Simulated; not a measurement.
# From PBE to G0W0: Sb2Se3 (quintuple layer), part 2 of 2

Aim: the quasiparticle gap of Sb2Se3 (quintuple layer), starting from PBE.

PBE, then G0W0 on it, plane waves, PAW. Known limits of the many-body steps: not at the basis limit; coarse mesh for a sheet; no spin-orbit coupling.

So far. Step 3 (The PBE band structure): The gap is indirect, with the least direct gap 0.35 eV higher.

### 4. G0W0 on the 6×6×1 mesh

Now the one-shot GW correction: screening in the RPA, then the self-energy of the levels asked for. This step takes PAW set soft_1 files.

This step: G0W0 on PBE, plane waves, PAW; PAW set soft_1.

The input, input.yaml:

```yaml
crystal:
  lattice:
    - [4.0634055082, 0.0, 0.0]
    - [-2.0317027541, 3.519012396, 0.0]
    - [0.0, 0.0, 37.0]
  atoms:
    - { symbol: Se, position: [0.0, 0.0, 0.5] }
    - { symbol: Sb, position: [0.3333333333, 0.6666666667, 0.5511895415] }
    - { symbol: Sb, position: [0.6666666667, 0.3333333333, 0.4488104585] }
    - { symbol: Se, position: [0.6666666667, 0.3333333333, 0.5932210228] }
    - { symbol: Se, position: [0.3333333333, 0.6666666667, 0.4067789772] }
  periodic: [true, true, false]
kpoints:
  mp_grid: { grid: [6, 6, 1] }
hamiltonian:
  xc: pbe
  pseudopotentials: { kind: paw, paw: { folder: soft_1 } }
scf:
  occupations: { method: fixed }
  convergence: { dr2_threshold: 1.0e-10 }
gw:
  n_empty_bands: 629
  ecut_chi: 65.0
  qp_bands: [v2, c2]
  qp_kpoints: band_edges
  screening: { model: contour_deformation }
```

Run with:

```console
$ dft run input.yaml --threads 4 --pin off --max-ram 17510MiB --backend cpu --events-out ev --progress --plain --runs-dir out
```

Numbers of over 12 decimals in the logs are rounded to 6 here.

What it wrote:

```text
[...]
Crystal: 5 atoms, lattice volume = 529.069 Å³
Basis set: ecut = 420 eV, 10299 PW (Γ)
Bands: 47, of which v1, the nominal top of the filled ones, is band 39 counted from 1 (38 counted from 0)
Symmetry: 12 space group operations
[...]
k-points: 7 of 36
[...]
SCF iter   1: F=—  HF=-29378.298271 eV  |F-HF|=—  |Δ(HF+E_count)|=         —  Δρ=1.44e-2  dr2=2.58e0  ethr=3.10e-3  ⟨swp⟩=6.7  Hψ=1148  notcnv=0  defer=37
[...]
SCF iter  12: F=-29377.711314 eV  HF=-29377.711314 eV  |F-HF|=1.60e-10  |Δ(HF+E_count)|=  2.00e-10  Δρ=3.96e-8  dr2=4.15e-11  ethr=1.00e-12  ⟨swp⟩=22.9  Hψ=1915  notcnv=0
SCF 1 converged in 12 iterations: F = -29377.711314 eV  dr2 = 4.15e-11
[...]
G₀W₀ screening: q 1/7
[... further progress lines ...]
SCF converged after 12 iterations
Free energy (F): -29377.711314 eV
[...]
Internal energy: -29377.711314 eV  (E = F + TS)
E sigma→0 (E₀):  -29377.711314 eV
Fermi energy:    -5.628601 eV
[...]
--- Band table (eV; the first three rows and the last of 7) ---
  k-point 0: bands = [... 35 lower, -6.6106, -6.6106, -6.4925, -5.8556, -4.9512, -3.9275, -3.9275, -3.1052, ... 4 higher]
  k-point 1: bands = [... 35 lower, -7.2571, -6.5201, -5.9900, -5.6286, -4.2430, -3.5610, -3.4730, -3.0286, ... 4 higher]
  k-point 2: bands = [... 35 lower, -7.3266, -7.0564, -6.6702, -5.7281, -4.2233, -3.2467, -2.9511, -2.3663, ... 4 higher]
  k-point 6: bands = [... 35 lower, -8.2561, -7.3233, -6.0366, -6.0366, -3.6335, -2.7912, -2.7912, -1.5312, ... 4 higher]
--- G₀W₀: contour deformation, 7 samples at zero and on the imaginary axis and 2 off it, 36 q-points, 629 empty bands' worth ---
  eigenvalues of the whole cell's RPA ε∞ on this k-mesh (on a slab, of 1 + 4πα/V) = 1.2350, 5.9579, 5.9579; static W/v taken at q = 0 is 0.354295
  bands read: the sum over 668 bands ends inside a degenerate multiplet in 1 slot, whose members it reads at an even weight; the widest, k=6: bands 668 to 669 (counted from 1) at 1/2 each
  gw.qp_kpoints: band_edges: 7 of 7 stored k-points solved, in 1 pass; an edge of the gap read off the rows below is read off those points alone
    ik  band        ε_KS         Σx   Σc(E_QP)       V_xc       Z   E_QP_lin       E_QP  E_QP is
     0    38     -6.4925   -15.7790     1.5566   -13.9789  0.6900    -6.7386    -6.7359  root
     0    39     -5.8556   -14.6162     0.2850   -14.2209  0.7212    -5.9662    -5.9659  root
     0    40     -4.9512    -9.5778    -2.9379   -12.7723  0.7425    -4.6930    -4.6946  root
     0    41     -3.9275   -10.1537    -2.9793   -13.4229  0.7286    -3.6351    -3.6375  root
     1    38     -5.9900   -15.2713     0.7632   -14.3379  0.7174    -6.1611    -6.1603  root
     1    39     -5.6286   -16.1380     0.9745   -15.0189  0.7129    -5.7738    -5.7733  root
     1    40     -4.2430   -10.0683    -2.9977   -13.3584  0.7322    -3.9484    -3.9506  root
     1    41     -3.5610   -10.4220    -3.0802   -13.8191  0.7226    -3.2410    -3.2441  root
     2    38     -6.6702   -16.8191     1.9476   -14.6205  0.6961    -6.9234    -6.9212  root
     2    39     -5.7281   -15.4533     0.7846   -14.5152  0.7160    -5.8822    -5.8815  root
     2    40     -4.2233    -9.7322    -2.9886   -12.9822  0.7316    -3.9601    -3.9619  root
     2    41     -3.2467   -10.4515    -3.1878   -13.9675  0.7167    -2.9146    -2.9185  root
     3    38     -6.7719   -16.7713     1.9918   -14.5218  0.6942    -7.0320    -7.0296  root
     3    39     -6.0754   -15.1864     0.9107   -14.0912  0.7120    -6.2612    -6.2600  root
     3    40     -4.2068    -9.5847    -3.0433   -12.8829  0.7303    -3.9502    -3.9519  root
     3    41     -3.2203   -10.3527    -3.1955   -13.8705  0.7165    -2.8942    -2.8980  root
     4    38     -5.9348   -16.2363     1.1523   -14.9064  0.7124    -6.1134    -6.1124  root
     4    39     -5.7364   -15.8720     0.9700   -14.7391  0.7147    -5.9000    -5.8993  root
     4    40     -3.7863   -10.0531    -3.0776   -13.4277  0.7273    -3.4864    -3.4893  root
     4    41     -3.4912   -10.4285    -3.1652   -13.9251  0.7191    -3.1563    -3.1598  root
     5    38     -6.4407   -16.2067     1.6392   -14.3321  0.6984    -6.6782    -6.6762  root
     5    39     -5.7690   -16.0396     1.0361   -14.8391  0.7146    -5.9341    -5.9334  root
     5    40     -3.6076    -9.8171    -3.1656   -13.2793  0.7238    -3.3083    -3.3110  root
     5    41     -3.4313   -10.0746    -3.2395   -13.6239  0.7176    -3.1180    -3.1215  root
     6    38     -6.0366   -16.1642     1.3525   -14.6085  0.7080    -6.2411    -6.2398  root
     6    39     -6.0366   -16.1642     1.3525   -14.6085  0.7080    -6.2411    -6.2398  root
     6    40     -3.6335    -9.6395    -3.1784   -13.1133  0.7246    -3.3354    -3.3380  root
     6    41     -2.7912   -10.4107    -3.4735   -14.2341  0.7027    -2.4368    -2.4412  root
```

Wall time 8.7 min (4 threads of Arm Neoverse V2, shared host); peak memory 5.5 GiB; 34 min of CPU time.

Numbers from this step:

- bands summed: 668
- plane waves in the screening matrix: 655
- q-points in the mesh: 36
- G0W0 gap on the mesh: 1.079 eV
- k of the valence top: 0, 0.1667, 0
- k of the conduction bottom: 0, 0, 0
- starting gap on the mesh: 0.6774 eV
- Z at the valence top: 0.7129
- Z at the conduction bottom: 0.7425
- least direct G0W0 gap on the computed points: 1.271 eV

The gap on the mesh goes from 0.68 eV to 1.08 eV, a correction of +0.40 eV. Between the two edge states, bare exchange in place of the xc potential would open the gap by 4.31 eV, and correlation takes back 3.91 eV. The start differs from the 0.55 eV found before because this mesh misses an edge.

Limits: finite bands, cutoff and mesh; coarse mesh for a sheet; no spin-orbit coupling. v1 is the top filled band, c1 the lowest empty one. Levels before and after the correction, in eV, zero at the valence-band top of each column:

```
           conduction bottom  valence top
Kohn-Sham               0.68         0.00
     G0W0               1.08         0.00
```

```
                    level  occupation  energy (eV)
Kohn-Sham            Γ v2           2       -0.864
Kohn-Sham            Γ v1           2       -0.227
Kohn-Sham            Γ c1           0        0.677
Kohn-Sham            Γ c2           0        1.701
Kohn-Sham  (0 0.167 0) v2           2       -0.361
Kohn-Sham  (0 0.167 0) v1           2        0.000
Kohn-Sham  (0 0.167 0) c1           0        1.386
Kohn-Sham  (0 0.167 0) c2           0        2.068
     G0W0            Γ v2           2       -0.963
     G0W0            Γ v1           2       -0.193
     G0W0            Γ c1           0        1.079
     G0W0            Γ c2           0        2.136
     G0W0  (0 0.167 0) v2           2       -0.387
     G0W0  (0 0.167 0) v1           2        0.000
     G0W0  (0 0.167 0) c1           0        1.823
     G0W0  (0 0.167 0) c2           0        2.529
```

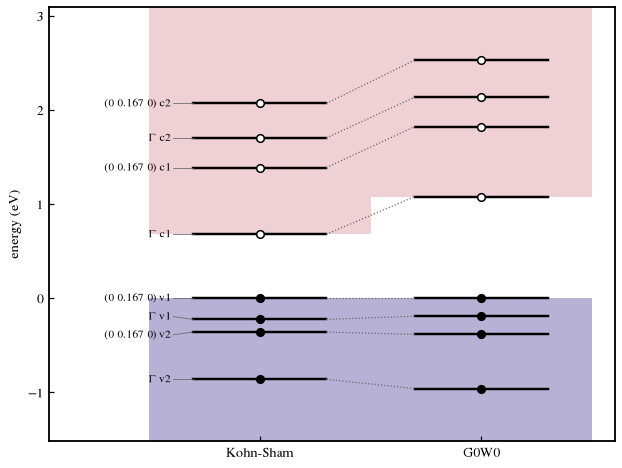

Levels before and after the correction. Shaded: valence and conduction bands. Filled marks are occupied levels, open marks empty ones.

The parts of the quasiparticle energy at the two band edges (eV; QP = start + Σx + Σc − Vxc):

```
 run               edge  start      Σx     Σc     Vxc     Z     QP
G0W0        valence top  -5.63  -16.14   0.97  -15.02  0.71  -5.77
G0W0  conduction bottom  -4.95   -9.58  -2.94  -12.77  0.74  -4.69
```

### 5. What spin-orbit coupling does to the gap

The many-body steps leave out spin-orbit coupling, so its effect is taken from a two-component run, with twice the bands.

This step: DFT, PBE with spin-orbit coupling, plane waves, PAW; PAW set soft_1.

input.yaml, as its differences from that of step 4:

```diff
@@ -14,13 +14,21 @@
   mp_grid: { grid: [6, 6, 1] }
+  band_path:
+    path:
+      - [0, 0, 0]
+      - [0.5, 0, 0]
+      - [0.3333333333333, 0.3333333333333, 0]
+      - [0, 0, 0]
+    npoints: 10
 hamiltonian:
   xc: pbe
-  pseudopotentials: { kind: paw, paw: { folder: soft_1 } }
+  pseudopotentials: { kind: paw_fr, paw: { folder: soft_1 } }
 scf:
-  occupations: { method: fixed }
-  convergence: { dr2_threshold: 1.0e-10 }
-gw:
-  n_empty_bands: 629
-  ecut_chi: 65.0
-  qp_bands: [v2, c2]
-  qp_kpoints: band_edges
-  screening: { model: contour_deformation }
+  occupations: { method: fermi_dirac, width: 0.02 }
+  n_extra_bands: 10
+magnetization:
+  noncollinear: true
+  spin_orbit: true
+output:
+  eigenvalues: true
+  forces: true
+  stress: true
```

What it wrote:

```text
[...]
non-collinear run that drives no moment, with spin-orbit: no starting moment large enough to seed its density (crystal.atoms[].spin), no starting occupations that ask for one, no magnetisation constraint and no magnetic field, so the semilocal B_xc is pinned to zero
Crystal: 5 atoms, lattice volume = 529.069 Å³
Basis set: ecut = 420 eV, 10299 PW (Γ), exchange–correlation on 60×60×500 points (8 copies of the dense FFT grid, shifted against one another)
Bands: 88, of which v1, the nominal top of the filled ones, is band 78 counted from 1 (77 counted from 0)
Symmetry: 12 space group operations + 12 with time reversal
[...]
k-points: 7 of 36
Projection manifold: j_resolved (fully-relativistic pseudo-atomic orbitals)
[...]
SCF iter   1: F=—  HF=-29383.559002 eV  |F-HF|=—  |Δ(HF+E_count)|=         —  Δρ=1.42e-2  dr2=2.47e0  dr2_m=0.00e0 (ungated)  ethr=3.10e-3  |M|=0.00e0 ∫|m|=0.00e0 μB  |m|>n=0.0e0 m-floor=0.0e0 τ_xc=0.0e0  β_m=0.30  ⟨swp⟩=11.9  Hψ=1873  notcnv=0
[...]
spin=Noncollinear: Resta preconditioning applied to the charge; magnetization (m_x, m_y, m_z) channels mix plain (no charge-response kernel on spin).
SCF iter   2: F=—  HF=-29383.073226 eV  |F-HF|=—  |Δ(HF+E_count)|=   4.86e-1  Δρ=7.53e-3  dr2=5.53e-1  dr2_m=0.00e0 (ungated)  ethr=3.10e-3  |M|=0.00e0 ∫|m|=0.00e0 μB  |m|>n=0.0e0 m-floor=0.0e0 τ_xc=0.0e0  β_m=0.37  ⟨swp⟩=3.0  Hψ=413  notcnv=0  defer=18
[...]
SCF iter   9: F=-29382.993174 eV  HF=-29382.993174 eV  |F-HF|=1.14e-8  |Δ(HF+E_count)|=   5.93e-7  Δρ=2.14e-6  dr2=2.60e-8  dr2_m=0.00e0 (ungated)  ethr=1.28e-10  |M|=0.00e0 ∫|m|=0.00e0 μB  |m|>n=0.0e0 m-floor=0.0e0 τ_xc=0.0e0  ⟨swp⟩=14.9  Hψ=1816  notcnv=0
SCF 1 converged in 9 iterations: F = -29382.993174 eV  dr2 = 2.60e-8
[...]
SCF converged after 9 iterations
Magnetization: |M| = 0.0000 μB,  M = (+0.0000, +0.0000, +0.0000) μB
Absolute magnetization: 0.0000 μB (∫|m|)
  site 0: m = (+0.0000, +0.0000, +0.0000) μB, |m| = 0.0000 μB  (R = 1.24 Å)
  site 1: m = (+0.0000, +0.0000, +0.0000) μB, |m| = 0.0000 μB  (R = 1.16 Å)
  site 2: m = (+0.0000, +0.0000, +0.0000) μB, |m| = 0.0000 μB  (R = 1.16 Å)
  site 3: m = (+0.0000, +0.0000, +0.0000) μB, |m| = 0.0000 μB  (R = 1.16 Å)
  site 4: m = (+0.0000, +0.0000, +0.0000) μB, |m| = 0.0000 μB  (R = 1.16 Å)
Free energy (F): -29382.993174 eV
[...]
Internal energy: -29382.993174 eV  (E = F + TS)
E sigma→0 (E₀):  -29382.993174 eV
Entropy (-TS):   -0.000000 eV (-0.000 meV/atom)
Fermi energy:    -5.295943 eV
[...]
--- Forces (eV/Å), atoms counted from 1 ---
  atom   1  Se     0.00000000     0.00000000     0.00000000
  atom   2  Sb    -0.00000000    -0.00000000    -0.00556309
  atom   3  Sb     0.00000000     0.00000000     0.00556309
  atom   4  Se     0.00000000     0.00000000     0.01170741
  atom   5  Se     0.00000000    -0.00000000    -0.01170741
  max |Σ_I F_I| component: 3.47e-18 eV/Å
--- 2D stress c σ (N/m, compression-positive) ---
        0.030377       0.000000       0.000000
        0.000000       0.030377       0.000000
        0.000000       0.000000       0.000000
  P = ½ c Tr σ = 0.0304 N/m
--- Band table (eV; the first three rows and the last of 7) ---
  k-point 0: bands = [... 74 lower, -6.4332, -6.4332, -5.8282, -5.8282, -5.0258, -5.0258, -4.0763, -4.0763, ... 6 higher]
  k-point 1: bands = [... 74 lower, -5.9831, -5.9831, -5.6021, -5.6021, -4.3089, -4.3089, -3.5448, -3.5448, ... 6 higher]
  k-point 2: bands = [... 74 lower, -6.6429, -6.6429, -5.7060, -5.7060, -4.2543, -4.2543, -3.2487, -3.2487, ... 6 higher]
  k-point 6: bands = [... 74 lower, -6.0311, -6.0311, -6.0250, -6.0250, -3.6530, -3.6530, -2.9133, -2.9133, ... 6 higher]
```

It took 93 s on 4 threads; peak memory 3.1 GiB; 6.1 min of CPU time.

Numbers from this step:

```yaml
filled_bands: 78
gap: 0.4611 eV
valence_top_at: k = (0.250, 0.000, 0.000)
conduction_bottom_at: Γ
least_direct_gap: 0.8024 eV
cell_height: 37.00 Å
thickness_between_outer_atoms: 6.898 Å
ionisation_potential_top_face: 5.487 eV
electron_affinity_top_face: 5.026 eV
```

The gap stands −0.09 eV against PBE.

With spin-orbit coupling the PBE gap goes from 0.555 eV to 0.461 eV, a change of −0.094 eV, read at the same corners and edge points and on the mesh. Added to the G0W0 gap, 1.079 eV, it gives 0.985 eV.

### 6. Outcome

| Property | Result |
| --- | --- |
| PBE gap | 0.55 eV, indirect |
| G0W0 gap on the mesh | 1.08 eV, from k = (0.000, 0.167, 0.000) to k = Γ |
| with the spin-orbit change | 0.99 eV |
| GW settings | 6×6×1 mesh, 629 empty bands, screening to 65 eV, PAW set soft_1 files |
| known limits | not at the basis limit; coarse mesh for a sheet |

The starting gap on the GW mesh lies 0.12 eV above that of the first step, which used other files or more points, so the gap over the zone is lower by roughly that much. G0W0 changes the gap by +0.40 eV, from 0.68 eV to 1.08 eV on the mesh: the valence edge shifts by −0.14 eV and the conduction edge by +0.26 eV on the run's own scale; in a sheet such absolute shifts are far from their band limit. Z is 0.71 and 0.74 at the edges, as usual for well-defined quasiparticles. The GW step took 8.7 min, about 86 times the 6 s of the PBE step. The run is at finite bands, cutoff and mesh; with a second rung (331 bands and 39 eV gave 1.00 eV, 668 bands and 65 eV 1.08 eV), a line in one over the bands estimates the limit at 1.16 eV on this mesh. The mesh in the plane is coarse for a sheet; gap and any exciton binding can still move on denser ones.

[Paths, hosts, dates, memory and timing lines, banners, echoed tables and standing remarks are left out of the program output.]

[Logs are printed without paths, hosts, clocks, repeated set-up lines and the standing remarks that a program may print on its own settings, such as how far it seeks lower states.]

[Runs of the session that timed out or met a known fault of the program may be left out.]

[Cells called generated may have been cut or substituted from an entry of the Crystallography Open Database or the Materials Project.]

[Hosts, paths, dates, database ids (printed as entryN), source tags and the programs' standing remarks are cut or masked in the printed files.]
